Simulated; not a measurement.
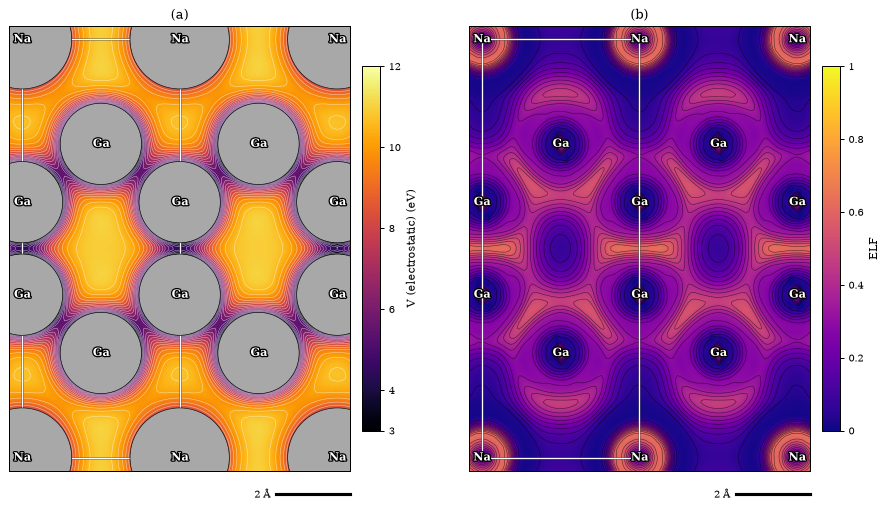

*NaGa₄. (a) electrostatic potential energy of an electron; (b) ELF on the (100) plane of the conventional cell. Grey discs cover the atomic cores in the potential map.*

Space group I4/mmm; a generated structure, not necessarily the stable one; changed on purpose from its base cell (volume × 0.97, shape and atoms relaxed); computed without spin polarisation.

Level of theory: DFT PBE, scalar-relativistic, plane waves, PAW.

Core electrons are frozen (PAW), and the valence fields are smoothed inside the atomic spheres.

> Interpret the plot.

Atoms in the plane: Na and Ga.
Ga–Ga (2.48 Å): the ELF peaks at about 0.60 between the atoms.
Ga–Ga (2.63 Å): the ELF reaches about 0.50 near the midpoint.
The features right at Na and Ga lie inside the PAW spheres, where the map follows smoothed inner orbitals and isn't to be read closely.
Outside the cores the potential energy rises away from the atoms and is highest about 2.1 Å from the nearest atoms; its zero is arbitrary.

> Does the calculation give a band gap?

It is metallic or semimetallic at this level of theory: no gap opens.

The PBE fixed-volume relaxation behind this (5 atoms in its input) took 84 s of wall time on one thread of Intel Xeon at 2.7 GHz, with a peak memory of 0.63 GiB. Command: `dft run input.yaml --threads 1 --pin off --max-ram 2560MiB --backend cpu --events-out ev --progress --plain --runs-dir out`. The host was shared with other jobs. The program was a development build.
